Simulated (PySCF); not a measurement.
**Atomic calculation for Sc⁸⁺**

- system: Sc⁸⁺, configuration 1s2 2s2 2p6 3s2 3p1, multiplicity 2.
- method: unrestricted PBE, even-tempered 19s12p5d5f, spin-free X2C-1e, Gaussian nucleus (PySCF)

**The program's output (extracts)**
```
damping factor = 0
level_shift factor = 0
DIIS = <class 'pyscf.scf.diis.CDIIS'>
diis_start_cycle = 1
diis_space = 10
diis_damp = 0
SCF conv_tol = 1e-09
SCF conv_tol_grad = None
number electrons alpha = 7  beta = 6
XC functionals = PBE
    J. P. Perdew, K. Burke, and M. Ernzerhof.,  Phys. Rev. Lett. 77, 3865 (1996)
    J. P. Perdew, K. Burke, and M. Ernzerhof.,  Phys. Rev. Lett. 78, 1396 (1997)
    J. P. Perdew, K. Burke, and M. Ernzerhof.,  Phys. Rev. Lett. 77, 3865 (1996)
    J. P. Perdew, K. Burke, and M. Ernzerhof.,  Phys. Rev. Lett. 78, 1396 (1997)
cycle= 1 E= -741.333835896766  delta_E= -0.0107  |g|= 0.0182  |ddm|= 0.0855
cycle= 2 E= -741.333872702621  delta_E= -3.68e-05  |g|= 0.00346  |ddm|= 0.00622
cycle= 3 E= -741.33387342305  delta_E= -7.2e-07  |g|= 0.000574  |ddm|= 0.000754
cycle= 4 E= -741.333873448527  delta_E= -2.55e-08  |g|= 2.64e-05  |ddm|= 0.000153
cycle= 5 E= -741.333873448628  delta_E= -1.01e-10  |g|= 6.48e-07  |ddm|= 1.11e-05
converged SCF energy = -741.333873448628  <S^2> = 0.75157976  2S+1 = 2.0015791
```

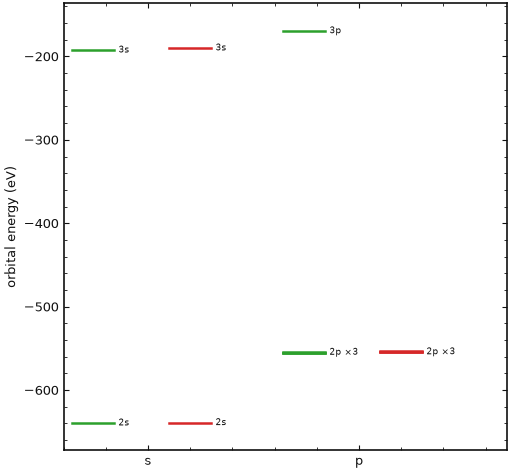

Fig. 1: Orbital energies of the mean field, from the top down to −639.5 eV, by angular momentum, α spin at the left of each column and β at the right; ×n counts the orbitals under one label. The highest filled orbital is 3p α at −169.4 eV, the lowest empty one p α at −168.7 eV.

**Input file**
```python
from pyscf import gto, scf, dft, mp, cc
mol = gto.M(atom="Sc 0 0 0", charge=8, spin=1, symmetry="D2h",
            basis=gto.etbs([(0, 19, 0.25, 2.5), (1, 12, 0.33, 2.5), (2, 5, 2.3, 2.7), (3, 5, 3.5, 2.7)]),
            nucmod="G")
mf = dft.UKS(mol, xc="PBE").sfx2c1e()
mf.irrep_nelec = {'Ag': (3, 3), 'B1u': (1, 1), 'B2u': (2, 1), 'B3u': (1, 1)}
mf.kernel()
```

The script is an equivalent of what the driver set up; the driver started from orbitals of its own, so the log can be shorter than this script's would be, and it computed the properties (radii, ⟨L²⟩, response) afterwards. It held the occupations shell by shell, which the script's counts by irreducible representation don't always enforce.

**Results in brief**

- outcome: converged
- total energy: −741.333873 hartree
- ⟨S²⟩: 0.752
- ⟨L²⟩: 2.01
- SCF iterations: 5
- hardware: 1 CPU thread, shared host
- CPU time: 0.7 s (integrals apart)
